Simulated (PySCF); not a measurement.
Geometry relaxation of AlNH4S (part 1 of 2)

AlNH4S, computed with RKS PBE0-D4/def2-TZVP, density fitting (PySCF 2.14.0).

The geometry is a transition state displaced along its imaginary mode. The reaction was set up to form N2–H4 and to break Al1–N2 and S3–H4 (atoms counted from 1 in the order of the input); sticks are drawn by distance alone.

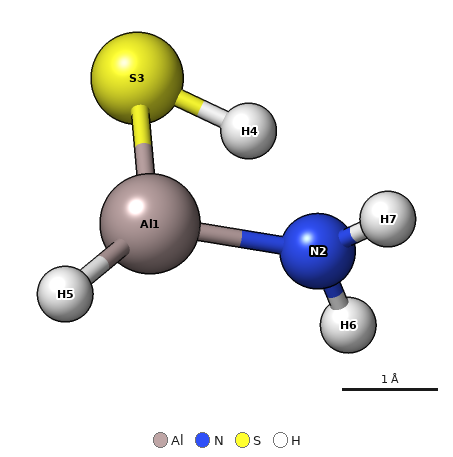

Fig. 1: The input geometry (ball-and-stick view, seen at a tilt; atoms are numbered from 1 in the order of the input). Sticks mark near contacts.

The input
```python
import json, numpy as np
from pyscf import gto, scf, dft, mp, cc
EV, BOHR = 27.211386245988, 0.529177210903
mol = gto.M(atom="""
Al -0.471622 0.742294 0.463549
N 0.576939 -0.711967 0.131921
S -1.045482 0.895500 -1.580669
H -0.227497 -0.080399 -1.302302
H -0.705462 1.461315 1.855404
H 0.295734 -1.646410 0.356689
H 1.577290 -0.660234 0.075408
""", basis="def2-tzvp", charge=0, spin=0, max_memory=7225, verbose=0)
def mean_field(mol, dm=None):
    mf = dft.RKS(mol, xc="pbe0").density_fit()
    mf.conv_tol = 1e-9; mf.grids.level = 4
    mf.kernel(dm0=dm)
    if not mf.converged: mf = mf.newton().run(mf.mo_coeff, mf.mo_occ)
    assert mf.converged
    return mf
def d4(mol):
    from pyscf.dispersion.dftd4 import DFTD4Dispersion
    real = gto.M(atom=[(mol.atom_pure_symbol(i), mol.atom_coord(i)) for i in range(7)], unit='B', charge=mol.charge, spin=None, basis='def2-svp', verbose=0)
    r = DFTD4Dispersion(real, xc="pbe0", atm=True).get_dispersion(grad=True); return r["energy"], r["gradient"]
def energy_and_gradient(mol, dm=None):
    mf = mean_field(mol, dm); e, g = d4(mol)
    return mf, (mf.e_tot + e) * EV, (mf.nuc_grad_method().kernel()[:7] + g) * EV / BOHR
out = {}
# rational-function steps on a BFGS-updated Hessian; the first Hessian (eV/A^2) comes from GFN2-xTB
H = np.load("h0.npy"); x = mol.atom_coords(unit="A").ravel(); dm = old = None; trust = 0.2; steps = []
for it in range(90):
    mol.set_geom_(x.reshape(-1, 3), unit="A"); mf, e, g = energy_and_gradient(mol, dm); g = g.ravel(); dm = mf.make_rdm1()
    print(f"relax step {it + 1}: E = {e:.6f} eV, largest force component {abs(g).max():.4f} eV/A", flush=True); steps.append([e, x.reshape(-1, 3).tolist(), (-g).reshape(-1, 3).tolist()])
    if abs(g).max() < 0.008: out['converged'] = True; break
    if old is not None:
        s, z = x - old[0], g - old[1]
        if s @ z > 1e-8: H = H + np.outer(z, z) / (s @ z) - np.outer(H @ s, H @ s) / (s @ H @ s)
        trust = max(0.03, trust / 2) if e > old[2] + 1e-4 else min(0.35, trust * 1.3)
    w, V = np.linalg.eigh(H); w = np.maximum(abs(w), 0.08); f = V.T @ g; M = np.diag(np.append(w, 0.0)); M[-1, :-1] = M[:-1, -1] = f
    dx = V @ (-f / (w - np.linalg.eigvalsh(M)[0])); big = np.linalg.norm(dx.reshape(-1, 3), axis=1).max(); dx *= min(1, trust / big)
    old = (x, g, e); x = x + dx
out.update(energy=e, forces=steps[-1][2], positions=steps[-1][1], steps=steps)
out['s2'] = mf.spin_square()[0]; out['nelec'] = mol.nelec
print(f"Total energy {out['energy']:.6f} eV, <S^2> {out['s2']:.4f}")
json.dump(out, open("out.json", "w"), default=float)
```

Machine: 4 threads of Arm Neoverse V1, 23 GiB of memory available, shared host.

Command:
```bash
OMP_NUM_THREADS=4 python run.py
```

What the program printed
```
relax step 1: E = -18981.145790 eV, largest force component 2.3123 eV/A
relax step 2: E = -18981.513853 eV, largest force component 0.5646 eV/A
relax step 3: E = -18981.697982 eV, largest force component 1.1085 eV/A
relax step 4: E = -18981.806778 eV, largest force component 0.8830 eV/A
relax step 5: E = -18981.875549 eV, largest force component 0.7683 eV/A
relax step 6: E = -18981.913206 eV, largest force component 0.7527 eV/A
relax step 7: E = -18981.929449 eV, largest force component 0.4209 eV/A
relax step 8: E = -18981.930787 eV, largest force component 0.3918 eV/A
relax step 9: E = -18981.936587 eV, largest force component 0.3203 eV/A
relax step 10: E = -18981.942914 eV, largest force component 0.1883 eV/A
relax step 11: E = -18981.966578 eV, largest force component 0.8428 eV/A
relax step 12: E = -18981.928374 eV, largest force component 2.6045 eV/A
relax step 13: E = -18982.009691 eV, largest force component 0.9567 eV/A
relax step 14: E = -18981.966218 eV, largest force component 0.8906 eV/A
relax step 15: E = -18982.047834 eV, largest force component 0.8279 eV/A
relax step 16: E = -18982.086110 eV, largest force component 0.5169 eV/A
relax step 17: E = -18982.076534 eV, largest force component 1.7488 eV/A
relax step 18: E = -18982.136691 eV, largest force component 1.1217 eV/A
relax step 19: E = -18982.170419 eV, largest force component 0.4424 eV/A
relax step 20: E = -18982.151097 eV, largest force component 0.9038 eV/A
relax step 21: E = -18982.191579 eV, largest force component 0.7332 eV/A
relax step 22: E = -18982.219657 eV, largest force component 0.4206 eV/A
relax step 23: E = -18982.236366 eV, largest force component 0.3578 eV/A
relax step 24: E = -18982.239849 eV, largest force component 0.4270 eV/A
relax step 25: E = -18982.249960 eV, largest force component 0.3017 eV/A
relax step 26: E = -18982.253165 eV, largest force component 0.2257 eV/A
relax step 27: E = -18982.256499 eV, largest force component 0.0957 eV/A
relax step 28: E = -18982.258552 eV, largest force component 0.0982 eV/A
relax step 29: E = -18982.259843 eV, largest force component 0.0516 eV/A
relax step 30: E = -18982.260694 eV, largest force component 0.0614 eV/A
relax step 31: E = -18982.261109 eV, largest force component 0.0862 eV/A
relax step 32: E = -18982.261552 eV, largest force component 0.0203 eV/A
relax step 33: E = -18982.261587 eV, largest force component 0.0300 eV/A
relax step 34: E = -18982.261607 eV, largest force component 0.0113 eV/A
relax step 35: E = -18982.261618 eV, largest force component 0.0064 eV/A
```

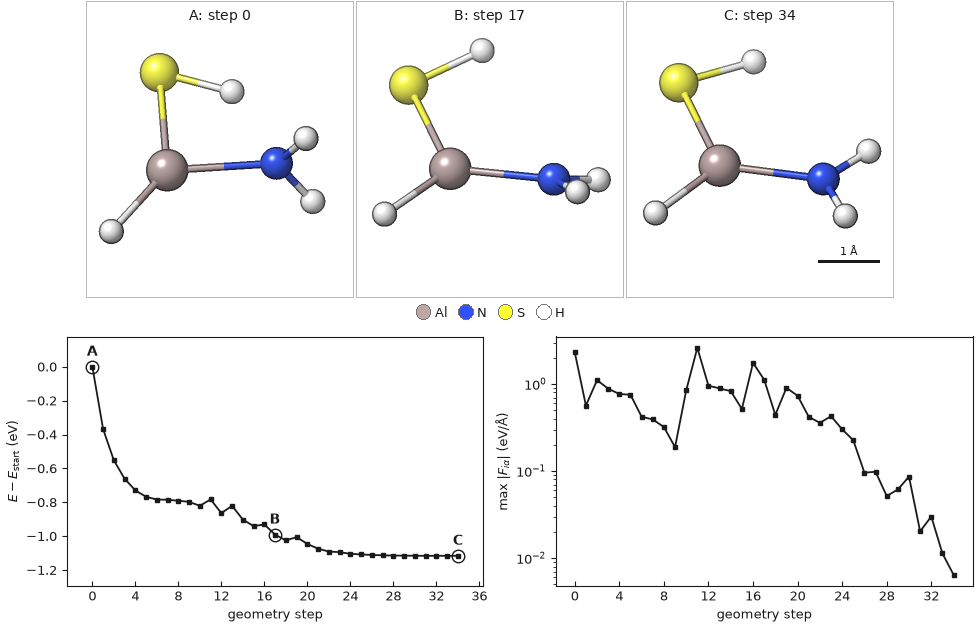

Fig. 2: Frames of the relaxation (ball-and-stick view, seen at a tilt) above the curves, on which the letters mark them (the first geometry is step 0 here and step 1 in the log).

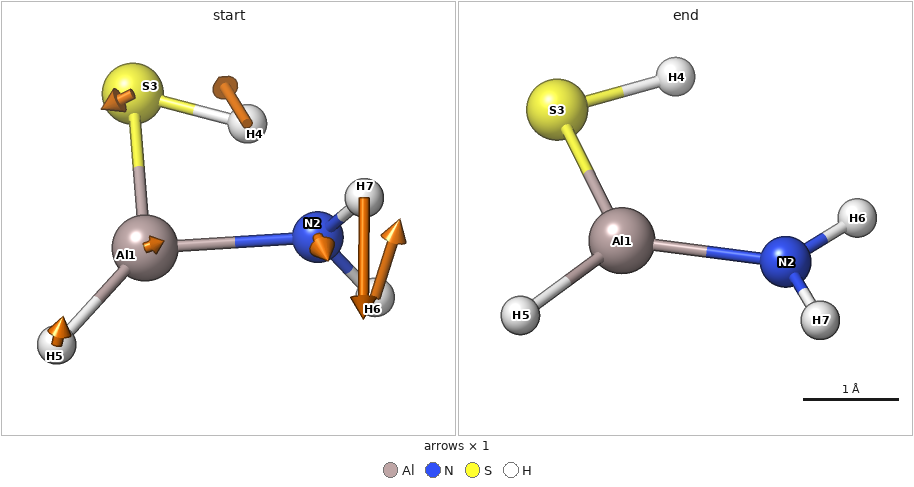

Fig. 3: Before (left) and after (right) the relaxation, at one scale (ball-and-stick view, seen at a tilt). The orange arrows give the displacements, at true length. H7 moves most after the best rigid fit: 1.31 Å. By element the largest moves are H 1.31 Å, N 0.41 Å, S 0.40 Å, Al 0.23 Å. Distances before and after: Al1–N2 1.823 → 1.764 Å, Al1–S3 2.129 → 2.188 Å, S3–H4 1.303 → 1.344 Å, Al1–H5 1.584 → 1.575 Å. Among the angles that change: Al1–S3–H4 64.7° → 93.9°, N2–Al1–S3 92.2° → 120.3°, S3–Al1–H5 140.5° → 119.1°. After 34 geometry steps the energy has fallen by 1.116 eV. The largest force component goes from 2.3 to 0.0064 eV/Å. (Atoms are counted from 1 in the order of the input.)

```
Total energy -18982.261618 eV, <S^2> 0.0000
```

Trajectory as extended XYZ (Å, eV, eV/Å), 35 frames, from step=1 to step=35
```
7
Properties=species:S:1:pos:R:3:forces:R:3 step=1 energy=-18981.14579
Al   -0.4716    0.7423    0.4635    0.2957  -0.2532   0.3747
N     0.5769   -0.7120    0.1319    0.2472   0.0239   0.7853
S    -1.0455    0.8955   -1.5807   -1.9622   2.3123  -0.7606
H    -0.2275   -0.0804   -1.3023    1.1574  -1.6630  -0.5807
H    -0.7055    1.4613    1.8554   -0.0846   0.0453  -0.1914
H     0.2957   -1.6464    0.3567    0.0437  -0.3659   0.2193
H     1.5773   -0.6602    0.0754    0.3028  -0.0987   0.1535
7
Properties=species:S:1:pos:R:3:forces:R:3 step=2 energy=-18981.51385
Al   -0.4345    0.6989    0.4694    0.0526   0.0110   0.2137
N     0.6003   -0.7354    0.1437    0.4025  -0.2976   0.5491
S    -1.1097    0.9902   -1.5358   -0.5197   0.5646  -0.3477
H    -0.2714   -0.0822   -1.4974   -0.1130  -0.0042  -0.5279
H    -0.7145    1.4632    1.8274   -0.0222  -0.0085  -0.1175
H     0.3232   -1.6588    0.4351    0.0936  -0.1589   0.1191
H     1.6066   -0.6755    0.1577    0.1063  -0.1056   0.1113
7
Properties=species:S:1:pos:R:3:forces:R:3 step=3 energy=-18981.69798
Al   -0.3854    0.6381    0.4639   -0.3502   0.3859  -0.2222
N     0.6410   -0.7837    0.1504    0.7999  -0.8048   0.6321
S    -1.2052    1.1184   -1.4903    0.6857  -0.9043  -0.0857
H    -0.3803   -0.0076   -1.7214   -0.8902   1.1085  -0.1129
H    -0.7000    1.4383    1.7901    0.0385  -0.0459  -0.0010
H     0.3772   -1.6892    0.5399    0.0830   0.2885  -0.1516
H     1.6529   -0.7127    0.2678   -0.3666  -0.0269  -0.0585
7
Properties=species:S:1:pos:R:3:forces:R:3 step=4 energy=-18981.80678
Al   -0.4044    0.6399    0.3791    0.2389  -0.2687   0.2397
N     0.7152   -0.7911    0.4801   -0.8830   0.8198  -0.0109
S    -1.1982    1.0742   -1.6150    0.4090  -0.4386   0.3382
H    -0.4017   -0.0140   -1.8022   -0.2603   0.2060  -0.4484
H    -0.8470    1.5854    1.5880    0.1327  -0.2079  -0.1514
H     0.4325   -1.7437    0.6118   -0.0972  -0.1613   0.0488
H     1.7039   -0.7463    0.3589    0.4600   0.0508  -0.0167
7
Properties=species:S:1:pos:R:3:forces:R:3 step=5 energy=-18981.87555
Al   -0.3938    0.6343    0.4106    0.0686  -0.1416  -0.2552
N     0.7158   -0.7571    0.5547   -0.0899  -0.2741  -0.0015
S    -1.2005    1.0726   -1.5890    0.6010  -0.7683   0.1196
H    -0.4376   -0.0237   -1.9401   -0.5247   0.6785  -0.0344
H    -0.8031    1.5363    1.6182   -0.0744   0.1443   0.1273
H     0.4161   -1.7259    0.5926    0.0743   0.3247  -0.0016
H     1.7033   -0.7310    0.3510   -0.0546   0.0362   0.0454
7
Properties=species:S:1:pos:R:3:forces:R:3 step=6 energy=-18981.91321
Al   -0.4103    0.6439    0.3091    0.2564  -0.2245   0.3786
N     0.7052   -0.7169    0.6324   -0.0278   0.7527  -0.1956
S    -1.1342    0.8632   -1.7282   -0.1832   0.2123  -0.1319
H    -0.4001   -0.1693   -2.1708    0.0305  -0.0485   0.0477
H    -0.8879    1.6683    1.4403    0.0117  -0.1109  -0.3012
H     0.4210   -1.6287    0.9081   -0.1271  -0.5555   0.1659
H     1.7085   -0.6566    0.6047    0.0385  -0.0256   0.0365
7
Properties=species:S:1:pos:R:3:forces:R:3 step=7 energy=-18981.92945
Al   -0.3906    0.6209    0.3010   -0.1180   0.1740   0.0519
N     0.7231   -0.7181    0.5951    0.2543  -0.4209   0.1502
S    -1.1738    0.8790   -1.7173   -0.1871   0.2692   0.0594
H    -0.4523   -0.1483   -2.1696    0.1319  -0.2117  -0.0937
H    -0.8808    1.6474    1.4027   -0.0118  -0.0076  -0.0905
H     0.4413   -1.6208    0.9537    0.0345   0.1566  -0.0733
H     1.7297   -0.6561    0.6297   -0.1044   0.0403  -0.0038
7
Properties=species:S:1:pos:R:3:forces:R:3 step=8 energy=-18981.93079
Al   -0.3881    0.5905    0.3157   -0.0961   0.1139  -0.0387
N     0.7509   -0.7327    0.6475   -0.1706   0.2251  -0.0757
S    -1.2072    0.9141   -1.6902    0.2842  -0.3918  -0.0642
H    -0.4968   -0.1290   -2.1971   -0.2264   0.3034   0.1020
H    -0.9146    1.6542    1.3627    0.0613  -0.0632   0.0156
H     0.4963   -1.6660    0.9123    0.0012  -0.1502   0.0177
H     1.7491   -0.6297    0.6451    0.1460  -0.0377   0.0432
7
Properties=species:S:1:pos:R:3:forces:R:3 step=9 energy=-18981.93659
Al   -0.4099    0.5991    0.2980    0.2148  -0.1998   0.0247
N     0.7418   -0.7219    0.6488    0.1596   0.2948  -0.0701
S    -1.1728    0.8999   -1.7251   -0.0449  -0.0044   0.0311
H    -0.4813   -0.1488   -2.1973    0.0337  -0.0400  -0.0498
H    -0.9331    1.6379    1.3548   -0.0203   0.0700   0.0617
H     0.4942   -1.6632    0.8972   -0.0228  -0.0938  -0.0169
H     1.7463   -0.6044    0.7196   -0.3203  -0.0272   0.0192
7
Properties=species:S:1:pos:R:3:forces:R:3 step=10 energy=-18981.94291
Al   -0.3763    0.6306    0.3013   -0.0968  -0.0049  -0.0324
N     0.7203   -0.7213    0.6393    0.1883   0.0143   0.0174
S    -1.2173    0.8425   -1.7092   -0.1177   0.1760   0.1352
H    -0.5238   -0.2002   -2.1776    0.0928  -0.1550  -0.0496
H    -0.8102    1.7248    1.3589    0.0296  -0.0002  -0.0799
H     0.4677   -1.6641    0.8814   -0.0565  -0.0223  -0.0684
H     1.7215   -0.6190    0.7019   -0.0405  -0.0078   0.0775
7
Properties=species:S:1:pos:R:3:forces:R:3 step=11 energy=-18981.96658
Al   -0.3386    0.6552    0.3074   -0.4117   0.4930  -0.1276
N     0.7216   -0.7043    0.6362    0.6746  -0.8428   0.3025
S    -1.2678    0.7818   -1.6853   -0.1324   0.1706   0.2406
H    -0.6099   -0.2801   -2.1656    0.0963  -0.1159   0.0142
H    -0.6844    1.8293    1.3471    0.1266  -0.2145  -0.2926
H     0.4316   -1.6808    0.7215    0.2797   0.6427  -0.1939
H     1.7195   -0.6150    0.8333   -0.6338  -0.1325   0.0566
7
Properties=species:S:1:pos:R:3:forces:R:3 step=12 energy=-18981.92837
Al   -0.2985    0.6821    0.3105   -0.6005   0.6656  -0.4177
N     0.7543   -0.6701    0.6521    0.2344  -2.6045   0.0166
S    -1.4086    0.7033   -1.6320    0.1656   0.0039   0.5271
H    -0.7391   -0.3476   -2.1393    0.0060   0.0275   0.0834
H    -0.5047    1.9154    1.3194    0.0861  -0.2336  -0.3265
H     0.4313   -1.6908    0.5193    1.1024   2.4492   0.2205
H     1.7332   -0.6065    0.9623   -0.9946  -0.3076  -0.1041
```

Run time: the PBE0-D4/def2-TZVP run behind this (7 atoms in its input) took 3.1 min of wall time on 4 threads of Arm Neoverse V1. The machine was shared with other jobs.
